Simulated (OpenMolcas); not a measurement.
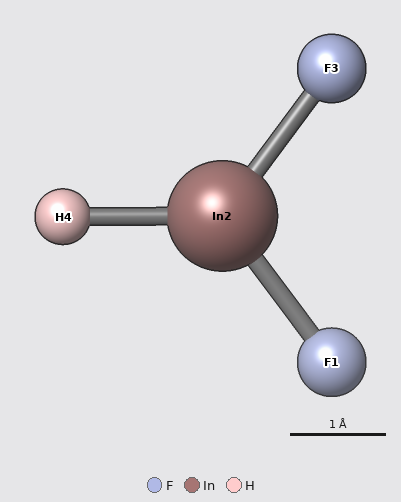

Fig. 1: The structure (ball-and-stick view, seen on its broad side; atoms are numbered from 1 in the order of the input). Sticks mark near contacts. Bond lengths as drawn: F–In 1.93 Å and H–In 1.68 Å.

**InHF2: excited-state calculation (part 1 of 4)**

InHF2, SMILES [F][InH][F], computed with CASSCF/ANO-R2, sfX2C (OpenMolcas 26.06).

The geometry comes from this level: PBE0-D4/def2-TZVP.

## The input
```
&GATEWAY
 Coord
 4
 angstrom
 F       -1.694300      -0.668800       0.241700
 In       0.043800       0.113800      -0.088400
 F        1.340800      -1.004700       0.811200
 H        0.365400       1.499400      -0.984800
 Basis=ANO-R0
 Group=NoSym

&SEWARD

&RASSCF
 FileOrb=$CurrDir/step1.LocOrb
 Alter=2
 1 31 33
 1 35 38
 Spin=1
 Nactel=4 0 0
 Inactive=32
 Ras2=4
 CIRoot=2 2 1
 OrbListing=Nothing
>>> COPY $Project.RunFile RUNFIL1
>>> COPY $Project.RasOrb INPORB

&GATEWAY
 Coord
 4
 angstrom
 F       -1.694300      -0.668800       0.241700
 In       0.043800       0.113800      -0.088400
 F        1.340800      -1.004700       0.811200
 H        0.365400       1.499400      -0.984800
 Basis=ANO-R2
 Group=NoSym
 RICD

&SEWARD
>>> COPY $Project.RunFile RUNFIL2

&EXPBAS

&RASSCF
 FileOrb=$Project.ExpOrb
 Spin=1
 Nactel=4 0 0
 Inactive=32
 Ras2=4
 CIRoot=2 2 1
 OrbListing=NoCore
 OrbAppear=Compact
```

Run on 1 thread of AMD EPYC (Zen 3), 176 GiB of memory available, shared host.

Command:
```bash
export MOLCAS_MEM=1860
pymolcas step2.input > step2.log
```

## Output
```
--- Start Module: gateway ---

                                              &GATEWAY

                       available to each process: 1.9 GB of memory, 1 thread

++    Symmetry information:
      ---------------------

                    Character Table for C1

                             E
                    a        1  x, y, xy, Rz, z, xz, Ry, yz, Rx, I
--

++    Basis set information:
      ----------------------

      Basis set label: F.ANO-R...2S1P.

      Electronic valence basis set:
      ------------------
      Associated Effective Charge   9.000000 au
      Associated Actual Charge      9.000000 au
      Nuclear Model: Finite nucleus - Gaussian distribution
        Gaussian exponent, Xi/bohr**(-2):  5.35469E+08

      Shell  nPrim  nBasis  Cartesian Spherical Contaminant
         s      13       2        X
         p       8       1        X

      Basis set label: IN.ANO-R...5S4P2D.

      Electronic valence basis set:
      ------------------
      Associated Effective Charge  49.000000 au
      Associated Actual Charge     49.000000 au
      Nuclear Model: Finite nucleus - Gaussian distribution
        Gaussian exponent, Xi/bohr**(-2):  1.95486E+08

      Shell  nPrim  nBasis  Cartesian Spherical Contaminant
         s      23       5        X
         p      18       4        X
         d      12       2                 X

      Basis set label: F.ANO-R...2S1P.

      Electronic valence basis set:
      ------------------
      Associated Effective Charge   9.000000 au
      Associated Actual Charge      9.000000 au
      Nuclear Model: Finite nucleus - Gaussian distribution
        Gaussian exponent, Xi/bohr**(-2):  5.35469E+08

      Shell  nPrim  nBasis  Cartesian Spherical Contaminant
         s      13       2        X
         p       8       1        X

      Basis set label: H.ANO-R...1S.

      Electronic valence basis set:
      ------------------
      Associated Effective Charge   1.000000 au
      Associated Actual Charge      1.000000 au
      Nuclear Model: Finite nucleus - Gaussian distribution
        Gaussian exponent, Xi/bohr**(-2):  2.12482E+09

      Shell  nPrim  nBasis  Cartesian Spherical Contaminant
         s       7       1        X
--

++    Molecular structure info:
      -------------------------

                    ************************************************
                    **** Cartesian Coordinates / bohr, angstrom ****
                    ************************************************

     Center  Label                x              y              z                     x              y              z
        1      F1              -3.201763      -1.263849       0.456747             -1.694300      -0.668800       0.241700
        2      IN2              0.082770       0.215051      -0.167052              0.043800       0.113800      -0.088400
        3      F3               2.533745      -1.898608       1.532946              1.340800      -1.004700       0.811200
        4      H4               0.690506       2.833455      -1.861002              0.365400       1.499400      -0.984800

                    ***************************************
                    *    InterNuclear Distances / bohr    *
                    ***************************************

               1 F1            2 IN2           3 F3            4 H4
    1 F1       0.000000
    2 IN2      3.655739        0.000000
    3 F3       5.870023        3.655793        0.000000
    4 H4       6.108160        3.177240        6.108096        0.000000

                    *******************************************
                    *    InterNuclear Distances / angstrom    *
                    *******************************************

               1 F1            2 IN2           3 F3            4 H4
    1 F1       0.000000
    2 IN2      1.934534        0.000000
    3 F3       3.106283        1.934562        0.000000
    4 H4       3.232299        1.681323        3.232265        0.000000
--

            Nuclear Potential Energy            273.43072273 au

--- Stop Module: gateway /rc=_RC_ALL_IS_WELL_ ---

--- Start Module: seward ---

                                              &SEWARD

                       available to each process: 1.9 GB of memory, 1 thread

               SEWARD will generate:
                  Multipole Moment integrals up to order  2
                  Kinetic Energy integrals
                  Nuclear Attraction integrals (finite nuclei - Gaussian type)
                  One-Electron Hamiltonian integrals
                  Velocity integrals
                  Relativistic X2C integrals
                  Orbital angular momentum around ( -0.0161  -0.2113   0.1087 )
                  Velocity quadrupole around ( -0.0161  -0.2113   0.1087 )
                  Atomic mean-field integrals
                  Two-Electron Repulsion integrals

                   Integrals are discarded if absolute value <: 1.00E-14
                   Integral cutoff threshold is set to       <: 1.00E-16

            Nuclear Potential Energy            273.43072273 au

      Basis set specifications :
      Symmetry species         a
      Basis functions           38

--- Stop Module: seward /rc=_RC_ALL_IS_WELL_ ---
--- Module seward spent 2 seconds ---

--- Start Module: rasscf ---

                                              &RASSCF

                       available to each process: 1.9 GB of memory, 1 thread

      Header of the ONEINT file:
      --------------------------

      OrdInt status: non-squared

      Cartesian coordinates in angstrom:
      -----------------------------------------------------
      No.  Label        X            Y            Z
      -----------------------------------------------------
       1   F1        -1.69430000  -0.66880000   0.24170000
       2   IN2        0.04380000   0.11380000  -0.08840000
       3   F3         1.34080000  -1.00470000   0.81120000
       4   H4         0.36540000   1.49940000  -0.98480000
      -----------------------------------------------------
      Nuclear repulsion energy =  273.43072273

++    Wave function specifications:
      -----------------------------

      Number of closed shell electrons          64
      Number of electrons in active shells       4
      Max number of holes in RAS1 space          0
      Max nr of electrons in RAS3 space          0
      Number of inactive orbitals               32
      Number of active orbitals                  4
      Number of secondary orbitals               2
      Spin quantum number                      0.0
      State symmetry                             1
--

++    Orbital specifications:
      -----------------------

      Symmetry species                           1
                                                 a
      Frozen orbitals                            0
      Inactive orbitals                         32
      Active orbitals                            4
      RAS1 orbitals                              0
      RAS2 orbitals                              4
      RAS3 orbitals                              0
      Secondary orbitals                         2
      Deleted orbitals                           0
      Number of basis functions                 38
--

++    CI expansion specifications:
      ----------------------------

      Number of CSFs                            20
      Number of spin combinations               21
      Number of determinants                    36
      Number of root(s) required                 2
      Root chosen for geometry opt.              2
      CI roots used                              1     2
      weights                                0.500 0.500
      highest root included in the CI            2
      max. size of the explicit Hamiltonian     20
--

++    Optimization specifications:
      ----------------------------

      RASSCF algorithm: Conventional
      Maximum number of macro iterations       200
      Maximum number of SX iterations          100
      Threshold for RASSCF energy            1.000E-08
      Threshold for max MO rotation          1.000E-01
      Threshold for max BLB element          1.000E-04
      Level shift parameter                  5.000E-01
      Make Quasi-Newton update
--

      The MO-coefficients are taken from the file:
      step1.LocOrb
      Title:Localised orbitals

      Total molecular charge    0.00

      Molecular orbitals exchanged:
        In symmetry  1 :  31  33
        In symmetry  1 :  35  38

      ************************************************************************************************************************
      *                                            Wave function control section                                             *
      ************************************************************************************************************************

                                         RASSCF iterations: Energy and convergence statistics
                                         ----------------------------------------------------

          iter iter root      energy       change     param      element    value   shift minimum  type update hh:mm:ss
 Nr of preliminary CI iterations:   1
      Total energies have been shifted. Add                -6000.00 au
        1   1   64    0   -77.49234484    0.00E+00  -2.79E-01*  30  38 1 -9.49E-02*  0.27   0.00    SX    NO    0:00:00
        2   1   48    0   -77.52661161   -3.43E-02*  2.67E-01*  21  33 1  2.66E-02*  0.26   0.00    SX    NO    0:00:00
        3   1   53    0   -77.53802302   -1.14E-02*  2.29E-01*  21  33 1  1.39E-02*  0.24   0.00    SX    NO    0:00:00
        4   1   11    0   -77.54655554   -8.53E-03*  2.18E-01*  31  34 1 -1.33E-02*  0.24   0.00    SX    NO    0:00:00
        5   1   19    0   -77.55382392   -7.27E-03*  2.74E-01*  31  34 1 -1.10E-02*  0.27   1.98    QN   YES    0:00:00
        6   1   22    0   -77.55784624   -4.02E-03*  1.79E-02   31  35 1  2.18E-02*  0.29   0.91    QN   YES    0:00:00
        7   1   11    0   -77.55876231   -9.16E-04*  1.66E-02   31  35 1  1.03E-02*  0.29   1.99    LS   YES    0:00:00
        8   1   12    0   -77.55911633   -3.54E-04*  3.57E-02   30  38 1 -3.30E-03*  0.29   1.23    QN   YES    0:00:00
        9   1   12    0   -77.55940614   -2.90E-04*  5.98E-02   31  35 1 -2.88E-03*  0.29   1.73    QN   YES    0:00:00
       10   1   12    0   -77.55966490   -2.59E-04* -1.19E-01*  31  35 1 -3.73E-03*  0.29   2.42    QN   YES    0:00:00
       11   1   11    0   -77.56005986   -3.95E-04* -1.67E-01*  30  38 1  4.26E-03*  0.28   2.40    QN   YES    0:00:00
       12   1   12    0   -77.56052307   -4.63E-04* -1.78E-01*  30  38 1  5.53E-03*  0.28   2.19    QN   YES    0:00:00
       13   1   12    0   -77.56095103   -4.28E-04*  1.37E-01*  30  38 1  5.27E-03*  0.28   1.88    QN   YES    0:00:00
       14   1   12    0   -77.56126695   -3.16E-04*  6.67E-02   21  33 1  3.62E-03*  0.28   1.73    QN   YES    0:00:00
       15   1   11    0   -77.56146032   -1.93E-04*  3.38E-02   28  35 1  2.21E-03*  0.28   1.55    LS   YES    0:00:00
       16   1   11    0   -77.56148818   -2.79E-05*  3.14E-02   28  35 1  1.72E-03*  0.28   1.10    QN   YES    0:00:00
       17   1   11    0   -77.56152209   -3.39E-05*  2.54E-02   28  35 1  9.84E-04*  0.28   1.86    LS   YES    0:00:00
       18   1   11    0   -77.56152972   -7.64E-06* -6.99E-03   30  38 1 -8.54E-04*  0.28   0.93    QN   YES    0:00:00
       19   1   10    0   -77.56153403   -4.31E-06* -6.09E-03   30  38 1 -4.42E-04*  0.28   1.88    LS   YES    0:00:00
       20   1   10    0   -77.56153548   -1.45E-06* -8.34E-04   29  35 1  2.53E-04*  0.28   1.10    QN   YES    0:00:00
       21   1    9    0   -77.56153608   -5.97E-07*  8.89E-04   32  38 1 -2.17E-04*  0.28   1.53    QN   YES    0:00:00
       22   1    8    0   -77.56153632   -2.42E-07*  2.72E-04   28  36 1  8.12E-05   0.28   1.02    QN   YES    0:00:00
       23   1    8    0   -77.56153635   -3.30E-08*  1.09E-04   32  38 1 -4.89E-05   0.28   1.68    QN   YES    0:00:00
       24   1    7    0   -77.56153636   -1.10E-08*  8.15E-05   21  33 1  1.19E-05   0.28   1.10    QN   YES    0:00:00
       25   1    6    0   -77.56153636   -1.16E-09   6.86E-05   32  38 1 -4.91E-06   0.28   1.62    QN   YES    0:00:00
      Convergence after 25 iterations
       26   1    6    0   -77.56153637   -7.10E-10   6.86E-05   34  38 1 -4.03E-06   0.28   1.62    QN   YES    0:00:00

      ************************************************************************************************************************
                                                      Wave function printout:
                       occupation of active orbitals, and spin coupling of open shells (u,d: Spin up or down)
      ************************************************************************************************************************

      Note: transformation to natural orbitals
      has been made, which may change the order of the CSFs.

      printout of CI-coefficients larger than  0.05 for root  1
      energy=   -6077.645769
      conf/sym  1111     Coeff  Weight
             1  2200  -0.95010 0.90268
             2  2ud0   0.22307 0.04976
             5  u20d  -0.08047 0.00648
             6  2020   0.17778 0.03160
            10  udud  -0.05777 0.00334
            15  uudd  -0.06813 0.00464

      printout of CI-coefficients larger than  0.05 for root  2
      energy=   -6077.477304
      conf/sym  1111     Coeff  Weight
             4  u2d0  -0.96826 0.93752
             9  ud20  -0.23789 0.05659
            13  02ud   0.07245 0.00525

      Natural orbitals and occupation numbers for root  1
      sym 1:   1.986359   1.908114   0.092459   0.013068

      Natural orbitals and occupation numbers for root  2
      sym 1:   0.979874   1.999792   1.020041   0.000293

      ************************************************************************************************************************
      *                                                    Final results                                                     *
      ************************************************************************************************************************

++    Final optimization conditions:
      ------------------------------

      Average CI energy                           -6077.56153637
      RASSCF energy for state  2                  -6077.47730407
      Super-CI energy                                -0.00000000
      RASSCF energy change                           -0.00000000
      Max change in MO coefficients              -7.126E-05
      Max non-diagonal density matrix element     6.860E-05
      Maximum BLB matrix element                 -4.031E-06
      (orbital pair  34,  38 in symmetry   1)
      Norm of electronic gradient            4.029E-02
--

      Final state energy(ies):
      ------------------------

::    RASSCF root number  1 Total energy:  -6077.64576866
::    RASSCF root number  2 Total energy:  -6077.47730407
      Von Neumann Entropy (Root   1) =  0.32699

      Mulliken population analysis for root number:  1
      -----------------------------------------------

++    Molecular charges:
      ------------------

      Mulliken charges per centre
      ---------------------------

                F1      IN2     F3      H4
      Total    9.2305 47.9558  9.3489  1.4647

      N-E     -0.2305  1.0442 -0.3489 -0.4647

      Total electronic charge=   68.000000

      Total            charge=   -0.000000
--

      Expectation values of various properties for root number:  1
      -----------------------------------------------------------

++    Molecular properties:
      ---------------------

      Charge (e):
                      =   -0.0000
      Dipole Moment (debye):
      Origin of the operator (angstrom)=   -0.0085   -0.1118    0.0575
                   X= -8.1319E-01               Y= -1.1572E+00               Z=  6.8674E-01           Total=  1.5722E+00
      Quadrupole Moment (debye*angstrom):
      Origin of the operator (angstrom)=   -0.0085   -0.1118    0.0575
                  XX= -4.0797E+01              XY= -5.5371E-01              XZ= -5.1729E-01              YY= -4.2983E+01
                  YZ=  6.7208E+00              ZZ= -3.7491E+01
      In traceless form (debye*angstrom)
                  XX= -5.5958E-01              XY= -8.3056E-01              XZ= -7.7594E-01              YY= -3.8396E+00
                  YZ=  1.0081E+01              ZZ=  4.3992E+00
--

      LoProp population analysis for root number:  1
      -----------------------------------------------

++    LoProp analysis:
      ----------------

++    Static properties:
      ------------------

      LoProp Charges per center

                   F1       IN2      F3       H4
      Nuclear      9.0000  49.0000   9.0000   1.0000
      Electronic  -9.1745 -48.2334  -9.2858  -1.3063

      Total       -0.1745   0.7666  -0.2858  -0.3063
--

      Natural Bond Order analysis for root number:  1
```

Cost: the OpenMolcas run behind this (4 atoms in its input) took 56 s on one thread of AMD EPYC 7R43 (Zen 3). The machine was shared with other jobs.
